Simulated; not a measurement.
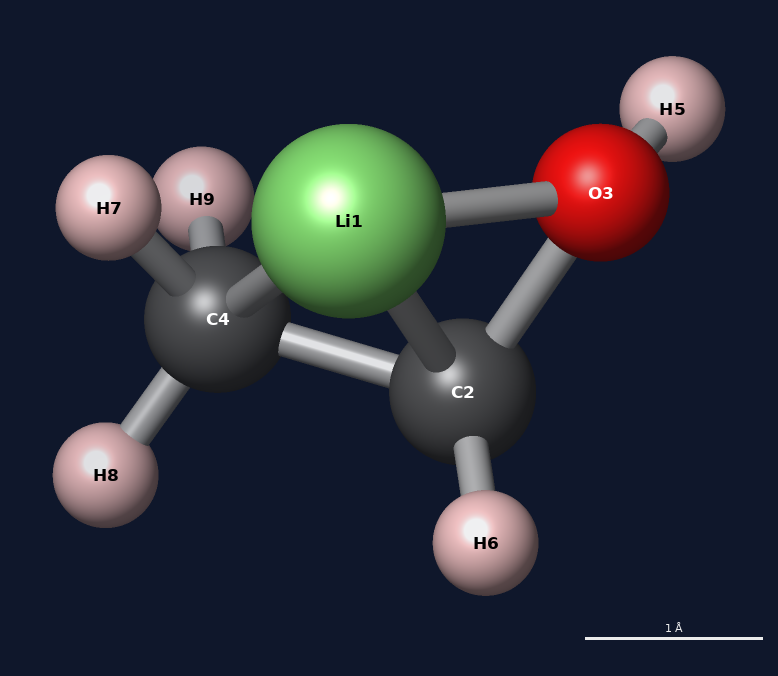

Computed geometry: PBE-D4/def2-SVP optimisation. No frequency run is at hand to confirm it as a minimum.

Give the bond lengths.

```tsv
bond	length (Å)
Li1–C2	1.991
Li1–O3	1.794
Li1–C4	2.146
C2–O3	1.480
C2–C4	1.487
C2–H6	1.111
O3–H5	0.970
C4–H7	1.204
C4–H8	1.109
C4–H9	1.113
```

Cost: the run behind this (9 atoms in its input) took 50 s (wall time) on 2 threads of Arm Neoverse V2. The host was shared, so the time is rough. The program was a development build.
